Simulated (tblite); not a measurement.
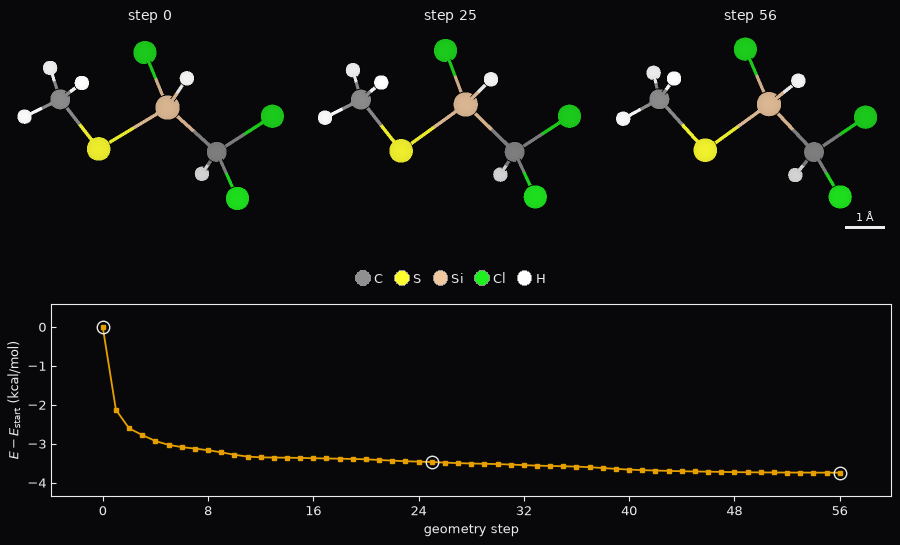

Frames of a relaxation of C2H5Cl3SSi, marked on the history of the run. The picture is a ball-and-stick view, seen at a tilt.

Computed with GFN2-xTB geometry optimisation, gas phase (tblite 0.8.0). 

Describe the path.

Answer. Over 56 geometry steps the energy falls by 3.74 kcal/mol. The largest move after the best rigid fit is that of the S atom, 0.32 Å. By element the largest moves are S 0.32 Å, H 0.31 Å, Cl 0.30 Å, Si 0.21 Å, C 0.09 Å. Among the contacts that change: C–Si 1.847 → 1.919 Å, Cl–Si 2.047 → 2.008 Å, H–Si 1.491 → 1.455 Å, C–Cl 1.794 → 1.776 Å. Bond angles that change, for instance: S–Si–C 111.6° → 105.1°, C–Si–H 113.3° → 108.0°, S–Si–H 107.3° → 112.5°. Among other motions, groups turn about S–Si by about 20°. The run took 0.93 s on 1 thread of Arm Neoverse N1 (shared host). From step 0 to 25: an H atom moves most (0.13 Å), energy −3.47 kcal/mol. From step 25 to 56: S and Cl atoms move most (0.22 Å), energy −0.27 kcal/mol.

```csv
step,"E − E(0), kcal/mol"
0,0.00
1,-2.13
2,-2.60
3,-2.77
4,-2.93
5,-3.03
6,-3.08
7,-3.12
8,-3.16
9,-3.22
10,-3.28
12,-3.35
15,-3.36
17,-3.38
20,-3.40
22,-3.43
25,-3.47
27,-3.50
29,-3.51
32,-3.55
34,-3.57
37,-3.60
39,-3.64
41,-3.68
44,-3.70
46,-3.72
49,-3.73
51,-3.74
54,-3.74
56,-3.74
```
